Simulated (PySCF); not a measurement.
# C₄H₉B: NMR shielding calculation

The run: NMR shielding calculation of C₄H₉B, SMILES BCCC=C. Method and program: GIAO PBE0/pcSseg-1 NMR shielding, non-relativistic, gas phase (PySCF 2.14.0).

The geometry comes from this level: GFN2-xTB. Figures and captions count atoms from 1; the log counts them from 0 in places.

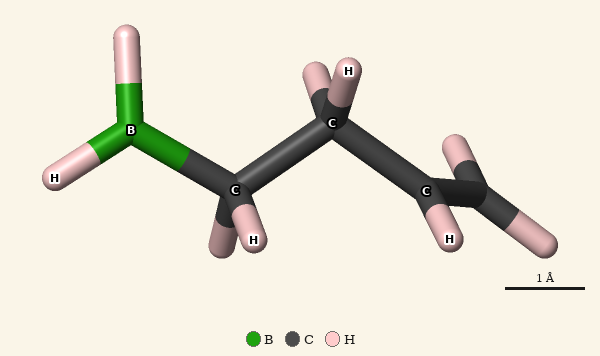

Fig. 1: The structure as given in the input (stick view, seen at a tilt). Bond lengths as drawn: B–C 1.57 Å, B–H 1.17 Å, C–C 1.32 to 1.54 Å and C–H 1.08 to 1.10 Å.

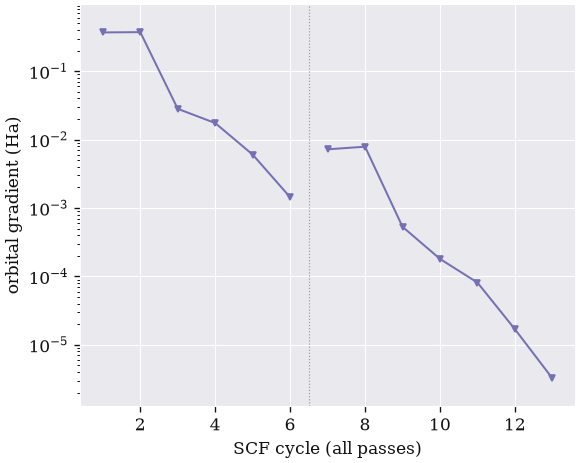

Fig. 2: Convergence of the self-consistent field: orbital gradient against the SCF cycle. The dotted line marks the change from a coarse to the final integration grid. The first 6 cycles use a coarse grid, the final grid takes over at cycle 7, and the field converges after 13 cycles in all.

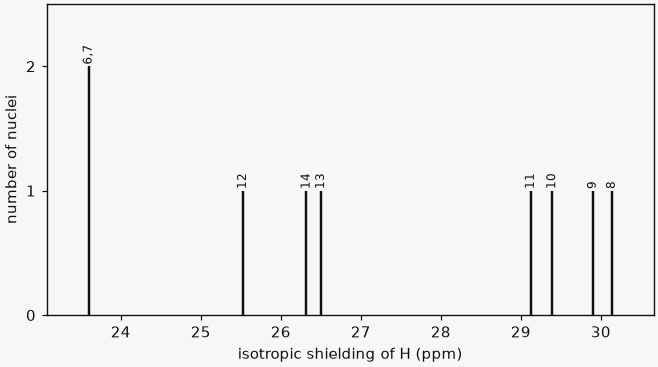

Fig. 3: Isotropic shieldings of the hydrogen nuclei in this fixed geometry, labelled by atom number; shielding grows to the right, so chemical shift grows to the left. The least shielded is H6 (23.6 ppm), the most shielded H8 (30.1 ppm).

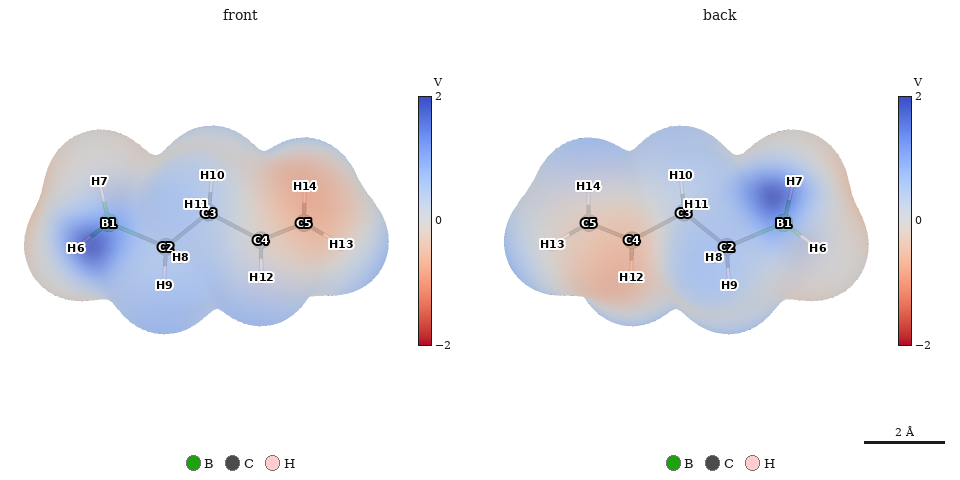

Fig. 4: The electrostatic potential painted on the density surface at 0.002 e/bohr³, seen face on and from behind; red is negative and blue positive. Its dipole moment is 0.30 D.

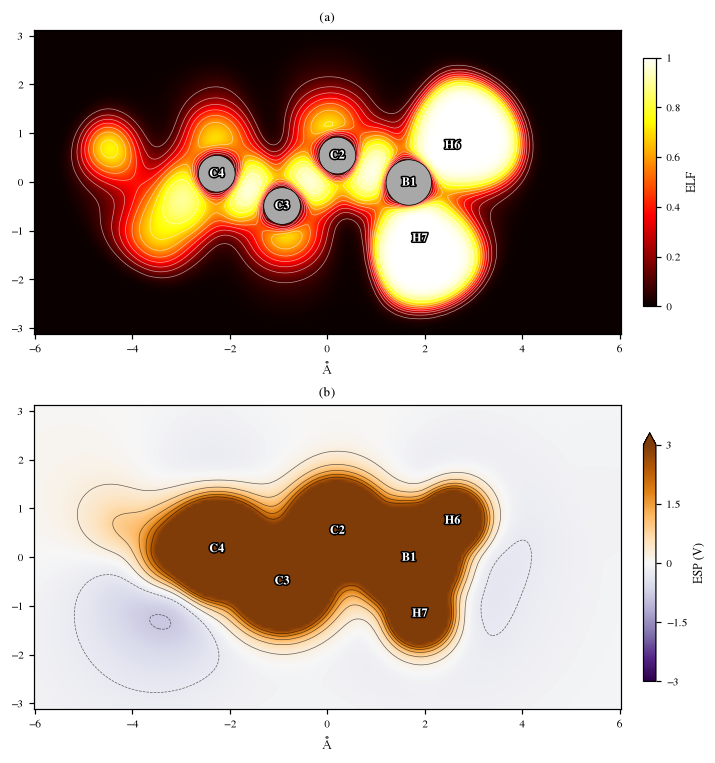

Fig. 5: (a) electron localisation function; (b) molecular electrostatic potential on the plane of atoms C2, C3 and C4. Grey discs, where drawn, cover atomic cores. C–B (1.57 Å): the ELF peaks at about 1 between the atoms (a covalent bond).

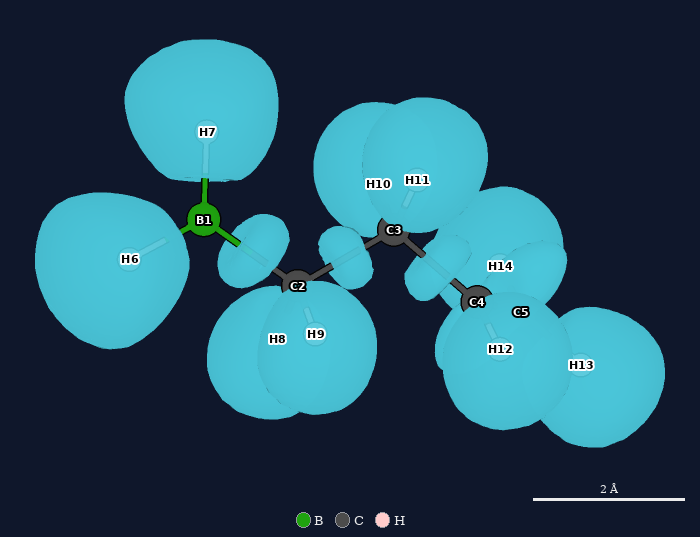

Fig. 6: Isosurface of the ELF at 0.8 (cyan), seen at a tilt. Core shells and regions of very low density are left out. Values along the shortest contacts: C–C (1.32 Å): the ELF peaks at about 0.90 between the atoms (a double or triple bond).

These pictures come from the run below.

Input file
```
{"job": {"kind": "nmr", "xc": "PBE0", "basis": "pcSseg-1"}, "charge": 0, "multiplicity": 1}
B     -2.303171     0.681514     0.603307
C     -1.112374     0.062612    -0.205507
C      0.217270    -0.117819     0.542648
C      1.261595    -0.717247    -0.343764
C      2.395305    -0.128567    -0.674867
H     -3.331194     0.833898     0.066145
H     -2.185783     0.987886     1.725358
H     -0.929563     0.678637    -1.093474
H     -1.422721    -0.907026    -0.611751
H      0.560947     0.846811     0.919696
H      0.054085    -0.777202     1.399547
H      1.024443    -1.698512    -0.737546
H      3.115570    -0.594102    -1.326522
H      2.654913     0.848646    -0.300371
```

The first line tells a small driver script what to run in PySCF; the rest is the geometry in Å.

Run as:
```bash
OMP_NUM_THREADS=1 python <driver script> task.json out
```

Log
```
coarse grid: 11016 points
cycle   1  E = -182.3088190403  dE =  2.979e-01  |g| = 3.689e-01  |ddm| = 3.093e+00
cycle   2  E = -182.3107055757  dE = -1.887e-03  |g| = 3.725e-01  |ddm| = 6.477e-01
cycle   3  E = -182.3477063592  dE = -3.700e-02  |g| = 2.820e-02  |ddm| = 3.370e-01
cycle   4  E = -182.3478396368  dE = -1.333e-04  |g| = 1.746e-02  |ddm| = 4.192e-02
cycle   5  E = -182.3479100442  dE = -7.041e-05  |g| = 6.036e-03  |ddm| = 1.744e-02
cycle   6  E = -182.3479191104  dE = -9.066e-06  |g| = 1.438e-03  |ddm| = 5.433e-03
final grid: 104392 points
cycle   7  E = -182.3775496840  dE = -3.220e-05  |g| = 7.212e-03  |ddm| = 2.329e-02
cycle   8  E = -182.3775476516  dE =  2.032e-06  |g| = 7.876e-03  |ddm| = 1.268e-02
cycle   9  E = -182.3775636553  dE = -1.600e-05  |g| = 5.316e-04  |ddm| = 6.370e-03
cycle  10  E = -182.3775637225  dE = -6.719e-08  |g| = 1.803e-04  |ddm| = 5.274e-04
cycle  11  E = -182.3775637291  dE = -6.555e-09  |g| = 8.126e-05  |ddm| = 1.951e-04
cycle  12  E = -182.3775637307  dE = -1.675e-09  |g| = 1.691e-05  |ddm| = 7.161e-05
cycle  13  E = -182.3775637308  dE = -6.980e-11  |g| = 3.238e-06  |ddm| = 1.737e-05
converged SCF energy = -182.3775637308

GIAO shielding tensors (ppm)
atom      isotropic    diamagn.    paramagn.     s11        s22        s33       span
  0 B        7.270     190.908    -183.638    -73.268    -31.909    126.986    200.254
  1 C      148.676     251.431    -102.755    114.782    162.932    168.313     53.530
  2 C      147.611     247.623    -100.012    127.909    143.607    171.317     43.408
  3 C       35.980     256.458    -220.478    -88.943     43.253    153.629    242.572
  4 C       67.331     253.529    -186.198    -43.235     88.177    157.050    200.285
  5 H       23.590      28.999      -5.409     15.803     27.055     27.913     12.110
  6 H       23.604      29.380      -5.776     14.690     27.870     28.251     13.561
  7 H       30.136      31.415      -1.279     25.507     29.989     34.912      9.405
  8 H       29.898      31.247      -1.348     25.310     29.498     34.888      9.578
  9 H       29.390      33.019      -3.629     26.079     28.854     33.238      7.159
 10 H       29.123      31.524      -2.401     25.899     27.458     34.013      8.114
 11 H       25.524      31.738      -6.214     23.203     25.134     28.236      5.033
 12 H       26.501      28.946      -2.445     23.712     25.544     30.247      6.535
 13 H       26.321      31.551      -5.230     23.130     25.818     30.015      6.886
```

Results in brief

```tsv
quantity	value
outcome	converged
total energy	−182.377564 hartree
HOMO	−7.40 eV
LUMO	−1.37 eV
dipole moment	0.30 D
isotropic shielding, B	7.3 ppm
isotropic shielding, C	36.0 to 148.7 ppm
isotropic shielding, H	23.6 to 30.1 ppm
hardware	1 CPU thread, shared host
wall time	16 s
peak memory	0.63 GiB
```

Hardware: one thread of Arm Neoverse V1. The machine was shared with other jobs.
